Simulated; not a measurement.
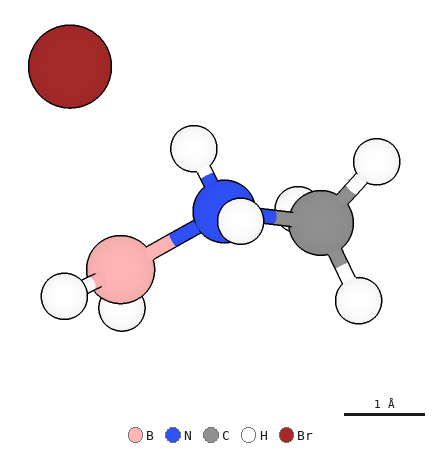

Starting structure of CH$_{7}$BBrN (started from a transition state, displaced along its imaginary mode). A ball-and-stick model, seen face on.

Computed with RKS PBE0-D4/def2-TZVP.

The input:
```yaml
crystal:
  periodic: [false, false, false]
  atoms:
    - {symbol: B, position_ang: [-0.936913, 0.834304, 0.557767]}
    - {symbol: N, position_ang: [0.320978, -0.078092, 0.398201]}
    - {symbol: C, position_ang: [0.297770, -1.173193, -0.593796]}
    - {symbol: H, position_ang: [-1.112899, 1.261288, 1.651492]}
    - {symbol: H, position_ang: [-1.777632, 0.705171, -0.270696]}
    - {symbol: H, position_ang: [0.791584, 0.613398, 0.085902]}
    - {symbol: Br, position_ang: [0.813418, 2.520462, -0.563830]}
    - {symbol: H, position_ang: [0.691909, -0.397322, 1.297851]}
    - {symbol: H, position_ang: [-0.081463, -0.756053, -1.523338]}
    - {symbol: H, position_ang: [1.320690, -1.510828, -0.739711]}
    - {symbol: H, position_ang: [-0.327543, -2.019235, -0.299741]}
basis:
  gaussian: {orbitals: def2-TZVP}
hamiltonian: {xc: pbe0, dispersion: d4}
relax: {f_tol: 0.005, max_steps: 200}
```

Command:
```bash
dft run in.yaml --threads 8 --pin off --events-out ev --progress --plain --max-ram 19148MiB
```

> Where does the relaxation end?

Over 13 accepted moves (15 points after the start) the energy falls by 41.3 kcal/mol. The largest force component goes from 7.6 to 0.0018 eV/Å. The line search rejected the trial steps at points 11, 14 of the run, counted from 0. The forces were under the threshold at step 13 (counted from 0), but the run went on from there. Br7 moves most after the best rigid fit: 1.10 Å. Largest moves by element: Br 1.10 Å, H 0.75 Å, B 0.27 Å, C 0.17 Å, N 0.12 Å. Some distances before and after: H6–Br7 2.015 → 2.903 Å, B1–Br7 2.677 → 2.030 Å, N2–H6 0.893 → 1.018 Å, N2–Br7 2.814 → 2.902 Å. New bonds form, among them: B1–Br7 (2.68 → 2.03 Å). Among the angles between lasting bonds that change: B1–N2–H6 90.4° → 107.2°, H4–B1–H5 125.2° → 115.9°, N2–B1–H5 115.8° → 107.3°. The run took 29 s on 8 threads of Arm Neoverse V1 (shared host).

History of the run:

```csv
step,"E − E(0), kcal/mol","largest force component, eV/Å",note
0,0.00,7.6058,
1,-21.69,1.6493,
2,-30.60,0.7532,
3,-35.55,1.1714,
4,-37.59,0.6306,
5,-39.04,0.3461,
6,-40.05,0.2210,
7,-40.65,0.2140,
8,-40.95,0.3466,
9,-41.16,0.1673,
10,-41.25,0.0250,
11,-41.24,0.1124,rejected
12,-41.26,0.0056,
13,-41.26,0.0050,
14,-41.26,0.0080,rejected
15,-41.26,0.0018,
```

The structure at the end:

```xyz
11

B    -0.7550    1.0085    0.4480
N     0.3714   -0.1415    0.4922
C     0.3948   -1.0516   -0.6671
H    -0.7235    1.5621    1.5154
H    -1.7964    0.4795    0.1610
H     1.2730    0.3228    0.5819
Br   -0.1549    2.2809   -1.0157
H     0.2273   -0.6729    1.3476
H     0.5375   -0.4499   -1.5626
H     1.1953   -1.7860   -0.5725
H    -0.5698   -1.5520   -0.7280
```

After the run, drawn alike:

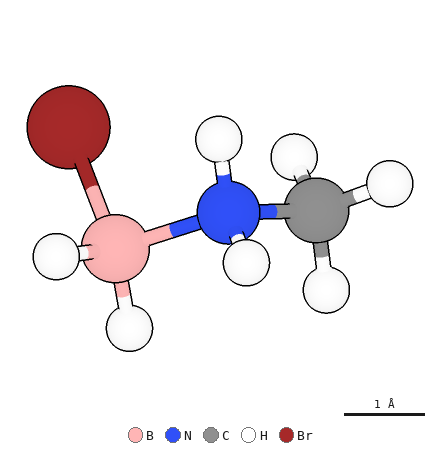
